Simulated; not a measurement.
## Nudged elastic band of SnHCl2

- system: SnHCl2, multiplicity 2, SMILES [Cl][SnH][Cl]
- method: UKS PBE0/def2-SVP

One setting was made poor on purpose. It belongs to a series of runs on one base structure; here: band between the two ends. Figures and captions count atoms from 1; the log counts them from 0 in places.

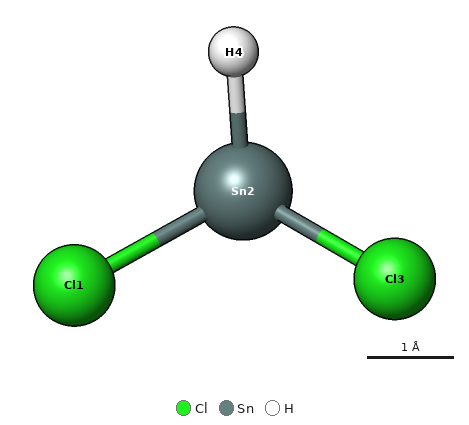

Fig. 1: The structure as given in the input (ball-and-stick view, seen at a tilt; atoms are numbered from 1 in the order of the input). Sticks mark near contacts. Bond lengths as drawn: Cl–Sn 2.36 Å and H–Sn 1.75 Å.

**The input**
```yaml
crystal:
  periodic: [false, false, false]
  atoms:
    - { symbol: Cl, position_ang: [-2.120316, 0.11041, 0.02651] }
    - { symbol: Sn, position_ang: [0.142515, -0.145871, -0.610411] }
    - { symbol: Cl, position_ang: [1.165681, -1.463879, 1.065306] }
    - { symbol: H, position_ang: [0.867619, 1.439139, -0.501805] }
magnetization:
  spin_polarized: true
  initial_magnetization: 1
basis:
  gaussian: { orbitals: def2-SVP }
hamiltonian:
  xc: pbe0
neb:
  order_check: false
  images: 2
  f_tol: 0.05
  max_iterations: 60
  initial_path: idpp
  climbing: true
  final_atoms:
    - { symbol: Cl, position_ang: [-2.1083091, -0.05520727, -0.26245784] }
    - { symbol: Sn, position_ang: [0.09968134, 0.44495349, 0.42045599] }
    - { symbol: Cl, position_ang: [1.17768662, -1.62947909, 0.77636682] }
    - { symbol: H, position_ang: [0.88644014, 1.17953187, -0.95476497] }
```

Machine: 1 thread of Arm Neoverse V2, 24 GiB of memory available, shared host.

Launch command:
```bash
dft run input.yaml --threads 1 --pin off --max-ram 2048MiB --backend cpu --events-out ev --progress --plain --runs-dir out
```

**What the program printed**
```
Engine: dft, aarch64-unknown-linux-gnu
Functional definition: PBE0
  parameter a = 0.25
  parameter kappa = 0.804
  parameter beta = 0.06672455060314922
  exchange = (1 - a)*pbe_x(kappa = kappa, mu = beta*pi^2/3) + a*exact_x
  correlation = pbe_c(beta = beta)
765 factors; integrals over basis functions are off by at most 2.7e-4 eV
mean field evaluation 1: about -30877.5206 eV, gradient 1.2e1 eV
mean field evaluation 2: about -30876.8110 eV, gradient 1.7e1 eV
mean field evaluation 4: about -30878.5162 eV, gradient 3.3e-1 eV
mean field evaluation 8: about -30878.5210 eV, gradient 8.4e-3 eV
mean field evaluation 16: about -30878.5210 eV, gradient 2.6e-5 eV
mean field -30878.52102685 eV, -1134.7647175235 hartree, gradient 2.6e-5 eV, S^2 0.754287; 0 other end points of the search recorded, 0 dependent functions left out
the calculation of the forces begins
reference -30878.52105049 eV, -1134.7647183923 hartree; 29, 28 occupied and 38, 39 virtual orbitals, 765 factors
765 factors; integrals over basis functions are off by at most 2.3e-4 eV
mean field evaluation 32: about -30878.5210 eV, gradient 9.9e-5 eV
mean field -30878.52102627 eV, -1134.7647175023 hartree, gradient 2.6e-5 eV, S^2 0.754287; 0 other end points of the search recorded, 0 dependent functions left out
[... from here on the field's lines of each further geometry are left out, up to the last ...]
NEB iter   1: max|band force component| = 1.844e0 eV/Å  barrier→ = 0.7845 eV  barrier← = 0.7845 eV  Δτ_max = 0.0982 Å  (110 SCF iters)
NEB iter   2: max|band force component| = 1.850e0 eV/Å  barrier→ = 0.5385 eV  barrier← = 0.5385 eV  CI = image 2  Δτ_max = 0.1751 Å  (64 SCF iters)
NEB iter   3: max|band force component| = 9.773e-1 eV/Å  barrier→ = 0.9871 eV  barrier← = 0.9871 eV  CI = image 2  Δτ_max = 0.1710 Å  (69 SCF iters)
NEB iter   4: max|band force component| = 7.586e-1 eV/Å  barrier→ = 0.9045 eV  barrier← = 0.9045 eV  CI = image 2  Δτ_max = 0.0537 Å  (76 SCF iters)
NEB iter   5: max|band force component| = 7.186e-1 eV/Å  barrier→ = 0.9082 eV  barrier← = 0.9082 eV  CI = image 2  Δτ_max = 0.0607 Å  (68 SCF iters)
NEB iter   6: max|band force component| = 2.473e-1 eV/Å  barrier→ = 0.9341 eV  barrier← = 0.9341 eV  CI = image 2  Δτ_max = 0.0840 Å  (67 SCF iters)
NEB iter   7: max|band force component| = 2.746e-1 eV/Å  barrier→ = 0.8951 eV  barrier← = 0.8951 eV  CI = image 2  Δτ_max = 0.0423 Å  (63 SCF iters)
NEB iter   8: max|band force component| = 2.263e-1 eV/Å  barrier→ = 0.8794 eV  barrier← = 0.8794 eV  CI = image 2  Δτ_max = 0.0839 Å  (60 SCF iters)
NEB iter   9: max|band force component| = 1.598e-1 eV/Å  barrier→ = 0.8508 eV  barrier← = 0.8508 eV  CI = image 2  Δτ_max = 0.1641 Å  (60 SCF iters)
NEB iter  10: max|band force component| = 7.915e-2 eV/Å  barrier→ = 0.8284 eV  barrier← = 0.8284 eV  CI = image 2  Δτ_max = 0.0386 Å  (59 SCF iters)
the calculation of the forces begins
reference -30878.24313393 eV, -1134.7545051468 hartree; 29, 28 occupied and 38, 39 virtual orbitals, 765 factors
765 factors; integrals over basis functions are off by at most 2.5e-4 eV
mean field -30877.69391071 eV, -1134.7343215658 hartree, gradient 2.1e-5 eV, S^2 0.755189; 3 other end points of the search recorded, 0 dependent functions left out
the calculation of the forces begins
reference -30877.69393457 eV, -1134.7343224426 hartree; 29, 28 occupied and 38, 39 virtual orbitals, 765 factors
NEB iter  11: max|band force component| = 2.362e-2 eV/Å  barrier→ = 0.8271 eV  barrier← = 0.8271 eV  CI = image 2  Δτ_max = 0.0000 Å  (125 SCF iters)
```

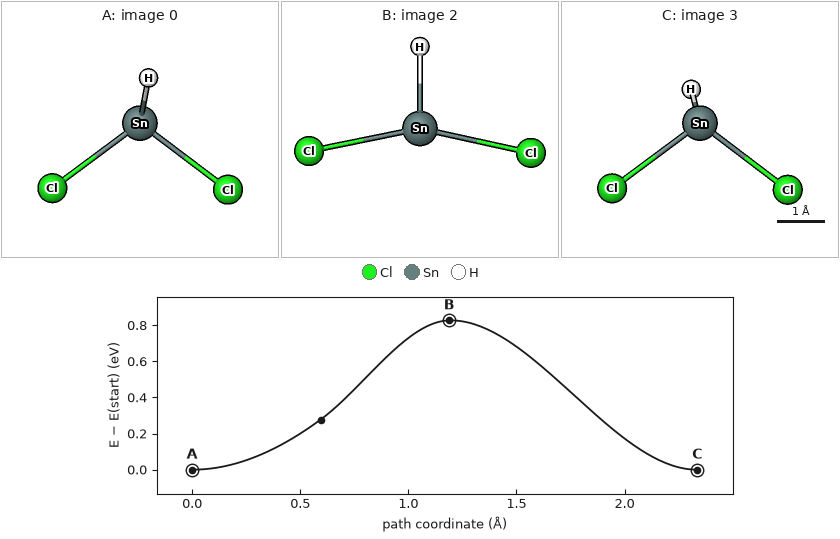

Fig. 2: Images of the last band (counted from 0; ball-and-stick, seen on its broad side) above the energy along the path; the line is a cubic interpolation that uses the forces. The highest image is number 2, 0.827 eV above the start and 0.827 eV above the end (the climbing image); start and end have the same energy. The path is 2.34 Å long. The band converged in 11 iterations.

```
Total energy: -30877.69393457 eV, -1134.7343224426 hartree
Atom 0 at    -2.386502     0.380501    -0.540452 Å, force    -0.001151     0.009577     0.007557 eV/Å
Atom 1 at    -0.073651    -0.178863     0.023508 Å, force     0.006595    -0.002879    -0.025195 eV/Å
Atom 2 at     1.764214    -1.608082     0.771713 Å, force     0.003883     0.007166     0.009148 eV/Å
Atom 3 at     0.751438     1.346242    -0.275168 Å, force    -0.009328    -0.013865     0.008491 eV/Å
Dipole moment:     0.091257     0.168026    -0.034029 e Å
this run last wrote the band of iteration 11 to [file]
```

**The last band as extended XYZ (Å, eV, eV/Å)**
```
4
Properties=species:S:1:pos:R:3:forces:R:3 image=0 energy=-30878.52103
Cl   -2.1203    0.1104    0.0265   -0.0005   0.0008  -0.0006
Sn    0.1425   -0.1459   -0.6104   -0.0005  -0.0022   0.0007
Cl    1.1657   -1.4639    1.0653    0.0007   0.0005  -0.0006
H     0.8676    1.4391   -0.5018    0.0002   0.0009   0.0005
4
Properties=species:S:1:pos:R:3:forces:R:3 image=1 energy=-30878.24311
Cl   -2.2945    0.2848   -0.2711    0.1548  -0.1768   0.3660
Sn    0.0526   -0.1875   -0.3890    0.2111  -0.0100  -0.6829
Cl    1.5207   -1.5431    0.9350   -0.3796   0.0792   0.1971
H     0.7767    1.3857   -0.2953    0.0137   0.1076   0.1198
4
Properties=species:S:1:pos:R:3:forces:R:3 image=2 energy=-30877.69391
Cl   -2.3865    0.3805   -0.5405   -0.0012   0.0096   0.0076
Sn   -0.0737   -0.1789    0.0235    0.0066  -0.0029  -0.0252
Cl    1.7642   -1.6081    0.7717    0.0039   0.0072   0.0091
H     0.7514    1.3462   -0.2752   -0.0093  -0.0139   0.0085
4
Properties=species:S:1:pos:R:3:forces:R:3 image=3 energy=-30878.52103
Cl   -2.0183   -0.1295   -0.6597   -0.0005   0.0010  -0.0002
Sn   -0.0316    0.2637    0.5609   -0.0005  -0.0022   0.0006
Cl    1.2677   -1.7038    0.3791    0.0006   0.0008   0.0004
H     0.8377    1.5095   -0.3006    0.0004   0.0004  -0.0008
```

**Summary**

```tsv
quantity	value
outcome	converged
highest image above the start	0.827 eV
highest image above the end	0.827 eV
wall time	80 s
peak memory	0.19 GiB
```

A deliberately poor setting: few images. Whether the highest image is a saddle point, and of what order, was not checked.
